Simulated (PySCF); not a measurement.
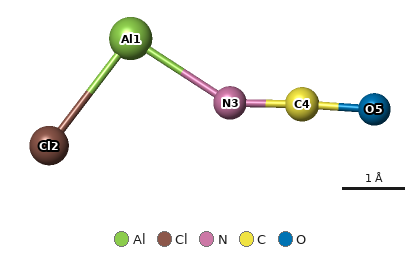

Fig. 1: The starting structure (ball-and-stick view, seen at a tilt; atoms are numbered from 1 in the order of the input). Sticks mark near contacts. Bond lengths as drawn: Al–Cl 2.22 Å, Al–N 1.96 Å, C–N 1.18 Å and C–O 1.19 Å.

# Geometry relaxation of CAlClNO (charge −1)

The run: geometry relaxation of CAlClNO, charge −1. Method and program: PBE0-D3(BJ)/def2-SVPD geometry optimisation, gas phase (PySCF 2.14.0).

## The program's output
```
step   0  E = -870.11016450  max force = 0.031795
step   1  E = -870.11159446  max force = 0.010016
step   2  E = -870.11207199  max force = 0.003257
step   3  E = -870.11224850  max force = 0.001204
step   4  E = -870.11227333  max force = 0.000876
step   5  E = -870.11229869  max force = 0.000705
step   6  E = -870.11230872  max force = 0.000931
step   7  E = -870.11233230  max force = 0.000993
step   8  E = -870.11234210  max force = 0.000575
step   9  E = -870.11234455  max force = 0.000171
optimisation converged
```

## Trajectory as extended XYZ (Å, eV, eV/Å), 10 frames, from step=0 to step=9
```
5
Properties=species:S:1:pos:R:3:forces:R:3 step=0 energy=-23676.90357
Al    0.9478   -0.5335   -0.3091    0.2554  -0.2730  -0.4745
Cl   -0.7777    0.6826    0.3895   -0.4669   0.3604   0.3117
N     0.2911   -0.6155   -2.1507    0.2549   0.4599   1.6350
C     0.4717   -0.9823   -3.2600   -0.2840  -0.5875  -1.3239
O     0.5655   -1.3653   -4.3841    0.2405   0.0402  -0.1483
5
Properties=species:S:1:pos:R:3:forces:R:3 step=1 energy=-23676.94248
Al    0.6983   -0.7537   -0.2676   -0.1097   0.0920   0.4259
Cl   -1.1114    0.5986    0.4021    0.2110  -0.1558  -0.1530
N     0.4889   -0.5739   -2.1390   -0.1986  -0.0620  -0.5150
C     0.6242   -0.8939   -3.2856    0.2172   0.1437   0.2259
O     0.7906   -1.1936   -4.4245   -0.1199  -0.0179   0.0162
5
Properties=species:S:1:pos:R:3:forces:R:3 step=2 energy=-23676.95547
Al    0.7038   -0.7575   -0.2448   -0.1137   0.0980   0.1675
Cl   -1.1084    0.5898    0.3655    0.1566  -0.1159  -0.0808
N     0.4903   -0.5770   -2.1335   -0.0898  -0.0275  -0.1337
C     0.6295   -0.8878   -3.2798    0.0783   0.0631   0.1228
O     0.7754   -1.1840   -4.4221   -0.0314  -0.0177  -0.0758
5
Properties=species:S:1:pos:R:3:forces:R:3 step=3 energy=-23676.96028
Al    0.7072   -0.7589   -0.2259   -0.0619   0.0598  -0.0188
Cl   -1.0994    0.5764    0.3336    0.0557  -0.0413  -0.0005
N     0.4843   -0.5842   -2.1265    0.0039  -0.0314   0.0540
C     0.6315   -0.8821   -3.2741   -0.0159   0.0096  -0.0113
O     0.7670   -1.1676   -4.4217    0.0181   0.0032  -0.0234
5
Properties=species:S:1:pos:R:3:forces:R:3 step=4 energy=-23676.96095
Al    0.7063   -0.7574   -0.2258   -0.0255   0.0313  -0.0305
Cl   -1.0948    0.5715    0.3372    0.0207  -0.0158   0.0074
N     0.4773   -0.5893   -2.1268    0.0015  -0.0340   0.0450
C     0.6300   -0.8812   -3.2753   -0.0088   0.0139  -0.0226
O     0.7717   -1.1600   -4.4241    0.0121   0.0046   0.0007
5
Properties=species:S:1:pos:R:3:forces:R:3 step=5 energy=-23676.96164
Al    0.7054   -0.7556   -0.2293    0.0363  -0.0172  -0.0191
Cl   -1.0868    0.5611    0.3512   -0.0298   0.0201   0.0099
N     0.4614   -0.6020   -2.1282   -0.0186  -0.0288   0.0071
C     0.6264   -0.8786   -3.2789    0.0171   0.0238  -0.0165
O     0.7841   -1.1415   -4.4295   -0.0049   0.0022   0.0186
5
Properties=species:S:1:pos:R:3:forces:R:3 step=6 energy=-23676.96191
Al    0.7072   -0.7568   -0.2315    0.0479  -0.0269  -0.0062
Cl   -1.0842    0.5546    0.3583   -0.0374   0.0250   0.0079
N     0.4529   -0.6105   -2.1283   -0.0247  -0.0219  -0.0093
C     0.6247   -0.8757   -3.2807    0.0234   0.0229  -0.0053
O     0.7901   -1.1281   -4.4325   -0.0091   0.0010   0.0129
5
Properties=species:S:1:pos:R:3:forces:R:3 step=7 energy=-23676.96255
Al    0.7163   -0.7643   -0.2359    0.0511  -0.0321   0.0224
Cl   -1.0795    0.5328    0.3743   -0.0359   0.0219   0.0023
N     0.4301   -0.6403   -2.1269   -0.0271  -0.0007  -0.0377
C     0.6202   -0.8647   -3.2850    0.0230   0.0112   0.0207
O     0.8036   -1.0798   -4.4413   -0.0111  -0.0003  -0.0077
5
Properties=species:S:1:pos:R:3:forces:R:3 step=8 energy=-23676.96282
Al    0.7240   -0.7715   -0.2360    0.0291  -0.0185   0.0214
Cl   -1.0791    0.5190    0.3790   -0.0186   0.0089   0.0003
N     0.4209   -0.6582   -2.1250   -0.0151   0.0077  -0.0296
C     0.6182   -0.8571   -3.2865    0.0103   0.0007   0.0206
O     0.8065   -1.0488   -4.4462   -0.0056   0.0011  -0.0128
5
Properties=species:S:1:pos:R:3:forces:R:3 step=9 energy=-23676.96289
Al    0.7296   -0.7775   -0.2348    0.0049  -0.0033   0.0066
Cl   -1.0795    0.5099    0.3804   -0.0020  -0.0028   0.0005
N     0.4180   -0.6662   -2.1240   -0.0012   0.0080  -0.0088
C     0.6173   -0.8518   -3.2872   -0.0010  -0.0044   0.0080
O     0.8053   -1.0308   -4.4491   -0.0007   0.0025  -0.0062
```

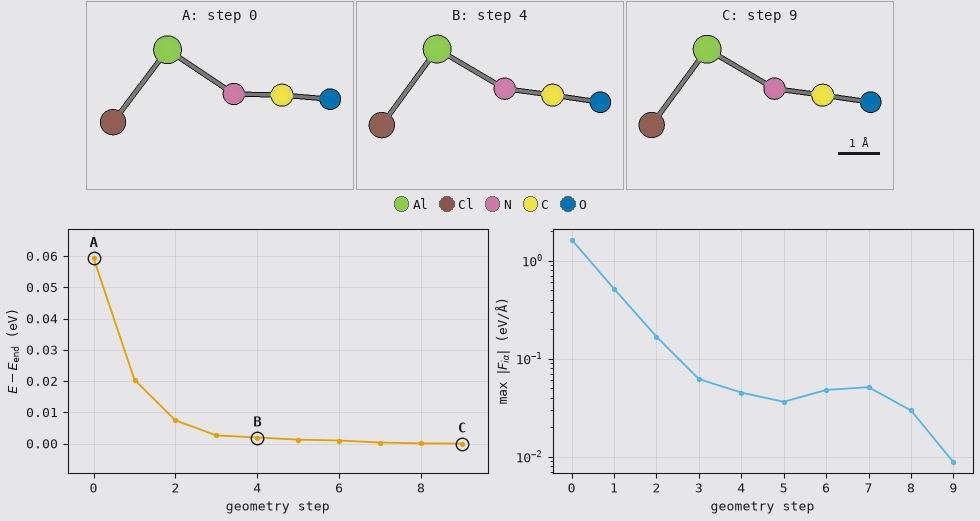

Fig. 2: Frames of the relaxation (ball-and-stick view, seen on its broad side) above the curves, on which the letters mark them (steps are counted from 0).

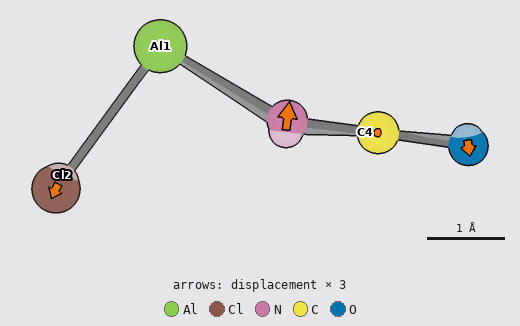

Fig. 3: Start (faint) and end (solid) with the displacements as orange arrows, magnified 3 times (ball-and-stick view, seen on its broad side). The two geometries are laid on each other by the best rigid fit. Over 9 geometry steps the energy falls by 0.059 eV. The largest force component goes from 1.6 to 0.0088 eV/Å. N3 moves most after the best rigid fit: 0.13 Å. By element the largest moves are N 0.13 Å, Cl 0.08 Å, O 0.08 Å, C 0.03 Å, Al 0.02 Å. Among the contacts that change: Al1–Cl2 2.224 → 2.304 Å, Al1–N3 1.957 → 1.918 Å, N3–C4 1.182 → 1.195 Å. Among the angles that change: Al1–N3–C4 147.6° → 157.4°, N3–C4–O5 175.7° → 179.4°, Cl2–Al1–N3 93.3° → 95.9°. (Atoms are counted from 1 in the order of the input.)

This output came from the following input.

## Input file
```
{"job": {"xc": "PBE0", "basis": "def2-SVPD", "d3": "d3bj", "grid": 2, "kind": "geom", "shake": 0.01}, "charge": -1, "multiplicity": 1, "parts": [{"atoms": "0-1", "charge": 0, "multiplicity": 1}, {"atoms": "2-4", "charge": -1, "multiplicity": 1}]}
Al     0.947818    -0.533548    -0.309098
Cl    -0.777742     0.682649     0.389473
N      0.291135    -0.615468    -2.150651
C      0.471730    -0.982336    -3.259961
O      0.565480    -1.365270    -4.384093
```

The first line tells a small driver script what to run in PySCF; the rest is the geometry in Å.

Launch command:
```bash
OMP_NUM_THREADS=1 python <driver script> task.json out
```

## Key numbers

| quantity | value |
| --- | --- |
| outcome | converged |
| total energy | −870.112345 hartree |
| point group | Cs |
| hardware | 1 CPU thread, shared host |
| wall time | 26 s |
| peak memory | 0.51 GiB |

Hardware: one thread of AMD EPYC 9R45. The machine was shared with other jobs.
